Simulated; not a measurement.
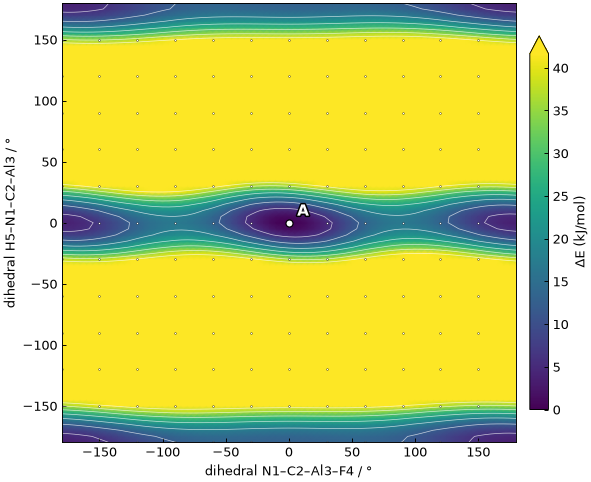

CH3AlFN, SMILES N=[CH][AlH][F]. The first coordinate is: dihedral N1–C2–Al3–F4; the second: dihedral H5–N1–C2–Al3. Nothing is relaxed (all other coordinates rigid). Grid: 12 × 12 points; 74 points were computed and 70 follow by symmetry. Energies: kJ/mol, counted from the lowest grid point. The dihedral twists a double bond; near 90° a spin-restricted reference is unreliable. The calculation used an electronic-structure code, RKS PBE0-D4/def2-TZVP.

Drawn: a smooth colour map with a few white contour lines, dots at the grid points, one colour for all values above the top of the scale, the point A. Between grid points the surface is interpolated.

**Find the lowest pass out of the well at A.**

The easiest path leads from the well at dihedral N1–C2–Al3–F4 = 0°, dihedral H5–N1–C2–Al3 = 0° to the well at dihedral N1–C2–Al3–F4 = −180°, dihedral H5–N1–C2–Al3 = 0°, about 3.7 kJ/mol higher. Its highest point lies about 17 kJ/mol above the bottom of the first well on the interpolated surface, at dihedral N1–C2–Al3–F4 = −90°, dihedral H5–N1–C2–Al3 = 0°. Seen from the upper well the barrier is about 13 kJ/mol. The start is the relaxed structure and all else is held, so a fully relaxed path at this level can only be lower.

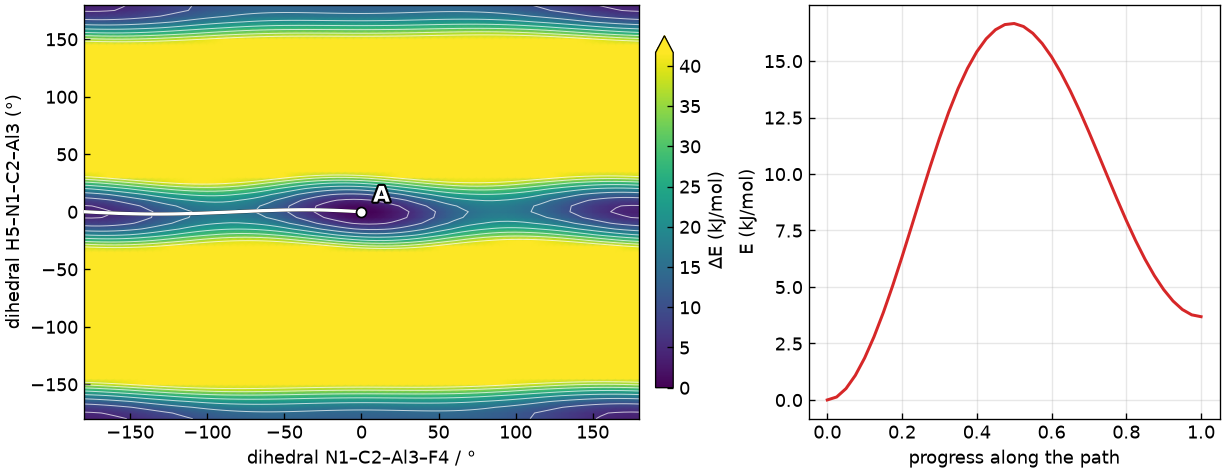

In the figure: a smooth colour map with a few white contour lines, a line along the lowest path, one colour for all values above the top of the scale, the energy along the path at the right. Between grid points the surface is interpolated.

Cost: the run behind this (7 atoms in its input) took 6.3 min on one thread of Arm Neoverse V1. Command: `dft run input.yaml --threads 1 --pin off --max-ram 2560MiB --backend cpu --events-out ev --progress --plain --runs-dir out`. The host was shared, and the program was a development build.
